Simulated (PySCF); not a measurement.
**CH$_{7}$AlBN: property calculation**

CH$_{7}$AlBN, SMILES B[NH][AlH][CH3], computed with wB97M-V/ANO-RCC-VDZ, RKS, sfX2C (PySCF 2.14.0).

The geometry comes from this level: GFN2-xTB.

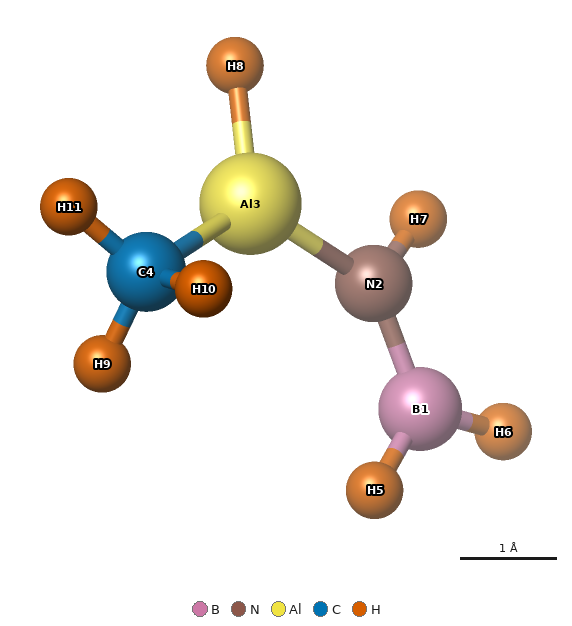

Figure 1. The input geometry (ball-and-stick view, seen at a tilt; atoms are numbered from 1 in the order of the input). Sticks mark near contacts. Bond lengths as drawn: Al–C 1.99 Å, Al–H 1.54 Å, Al–N 1.82 Å, B–H 1.17 to 1.18 Å, B–N 1.41 Å, C–H 1.10 Å and H–N 1.02 Å.

Input (input.py)
```python
import numpy
from pyscf import gto, scf, dft, lo

system = gto.M(
    atom='''
B      0.410870    -0.115830     2.164530
N      0.315360    -0.915970     1.013410
Al    -0.115700    -0.665210    -0.734980
C     -0.400010     1.034110    -1.721220
H      0.183730     1.031800     2.074430
H      0.709660    -0.593280     3.197260
H      0.522660    -1.901100     1.183920
H     -0.251030    -2.046900    -1.412810
H     -1.095190     1.698030    -1.193900
H      0.528540     1.604090    -1.846150
H     -0.808890     0.870260    -2.724470
''',
    max_memory=1860,
    basis='ano-rcc-vdz',
    charge=0,
    verbose=3,
    spin=0,
)

ks = dft.RKS(system)
ks.xc = 'wb97m-v'
ks = ks.sfx2c1e()
ks.nlcgrids.level = 1
ks.grids.level = 4
ks.conv_tol = 1e-10
ks.kernel()
if not ks.converged:
    ks = ks.newton().run(ks.mo_coeff, ks.mo_occ)

etot = ks.e_tot
print('E = %.10f Eh' % etot)
ks.analyze()
quad = ks.quad_moment()
occ = ks.mo_coeff[:, ks.mo_occ > 0]
iaos = lo.vec_lowdin(lo.iao.iao(system, occ), ks.get_ovlp())
c = iaos.T @ ks.get_ovlp() @ occ
pop_iao, q_iao = scf.hf.mulliken_pop(lo.iao.reference_mol(system), (c * ks.mo_occ[ks.mo_occ > 0]) @ c.T, numpy.eye(c.shape[0]), verbose=0)
print('IAO charges', numpy.round(q_iao, 4))
```

Machine: 1 thread of Intel Xeon @ 2.50GHz (Skylake/Cascade Lake), 189 GiB of memory available, shared host.

Command:
```bash
OMP_NUM_THREADS=1 python input.py
```

Output
```
converged SCF energy = -364.789876239025
E = -364.7898762390 Eh
**** MO energy ****
MO #1   energy= -56.4333028861635  occ= 2
MO #2   energy= -14.4999394322239  occ= 2
MO #3   energy= -10.3338709217332  occ= 2
MO #4   energy= -6.89031362732423  occ= 2
MO #5   energy= -4.32507385108269  occ= 2
MO #6   energy= -2.82313843425572  occ= 2
MO #7   energy= -2.81812918676256  occ= 2
MO #8   energy= -2.81693972075795  occ= 2
MO #9   energy= -0.962198512475137 occ= 2
MO #10  energy= -0.804027759147828 occ= 2
MO #11  energy= -0.623220059294245 occ= 2
MO #12  energy= -0.566998580830322 occ= 2
MO #13  energy= -0.507327852389767 occ= 2
MO #14  energy= -0.500069840601272 occ= 2
MO #15  energy= -0.498794277756579 occ= 2
MO #16  energy= -0.448951217687795 occ= 2
MO #17  energy= -0.403288364803102 occ= 2
MO #18  energy= -0.395777459951722 occ= 2
MO #19  energy= -0.38767540042361  occ= 2
MO #20  energy= 0.0278968258533858 occ= 0
MO #21  energy= 0.051536437244792  occ= 0
MO #22  energy= 0.0791405102707246 occ= 0
MO #23  energy= 0.102306422746187  occ= 0
MO #24  energy= 0.126857034923846  occ= 0
MO #25  energy= 0.14154295857709   occ= 0
MO #26  energy= 0.1676164071341    occ= 0
MO #27  energy= 0.18351971813376   occ= 0
MO #28  energy= 0.189517510274997  occ= 0
MO #29  energy= 0.255540827228044  occ= 0
MO #30  energy= 0.274207998476741  occ= 0
MO #31  energy= 0.330860321369605  occ= 0
MO #32  energy= 0.343814675953412  occ= 0
MO #33  energy= 0.451727856533435  occ= 0
MO #34  energy= 0.473262716350602  occ= 0
MO #35  energy= 0.503495821949008  occ= 0
MO #36  energy= 0.549976877171038  occ= 0
MO #37  energy= 0.573470524024042  occ= 0
MO #38  energy= 0.622846779401103  occ= 0
MO #39  energy= 0.653608505887372  occ= 0
MO #40  energy= 0.674031838576045  occ= 0
MO #41  energy= 0.72067161908576   occ= 0
MO #42  energy= 0.776721912115213  occ= 0
MO #43  energy= 0.792851708801963  occ= 0
MO #44  energy= 0.824822242404404  occ= 0
MO #45  energy= 0.839202639675736  occ= 0
MO #46  energy= 0.89588509954669   occ= 0
MO #47  energy= 0.913627113982028  occ= 0
MO #48  energy= 1.11527420904197   occ= 0
MO #49  energy= 1.30760732707987   occ= 0
MO #50  energy= 1.33760624416957   occ= 0
MO #51  energy= 1.43423165133393   occ= 0
MO #52  energy= 1.63221446998815   occ= 0
MO #53  energy= 2.1149027220994    occ= 0
MO #54  energy= 2.50160088205168   occ= 0
 ** Mulliken atomic charges  **
charge of    0B =     -0.04137
charge of    1N =     -0.49457
charge of    2Al =      0.69548
charge of    3C =     -0.60145
charge of    4H =     -0.01546
charge of    5H =     -0.00884
charge of    6H =      0.22319
charge of    7H =     -0.13319
charge of    8H =      0.12533
charge of    9H =      0.12565
charge of   10H =      0.12523
Dipole moment(X, Y, Z, Debye): -0.07208, -0.29839, -1.25908
Traceless quadrupole moment (Debye*A):

IAO charges [ 0.0188 -0.6249  0.8764 -0.7558 -0.0216 -0.0149  0.2539 -0.1906  0.1529
  0.1531  0.1527]
```

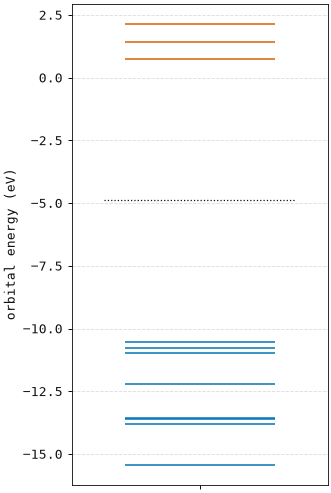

Figure 2. Orbital energies near the frontier; the dotted line parts filled from empty levels, and levels within 0.02 eV of each other stand side by side. Highest filled −10.55 eV, lowest empty 0.76 eV, 11.31 eV apart.

Summary

```json
{"quantity": "outcome", "value": "converged"}
{"quantity": "total energy", "value": "−364.789876 hartree"}
{"quantity": "basis functions", "value": "54"}
{"quantity": "HOMO", "value": "−10.55 eV"}
{"quantity": "LUMO", "value": "0.76 eV"}
{"quantity": "dipole moment", "value": "1.30 D"}
{"quantity": "wall time", "value": "6.5 min"}
{"quantity": "peak memory", "value": "0.33 GiB"}
```
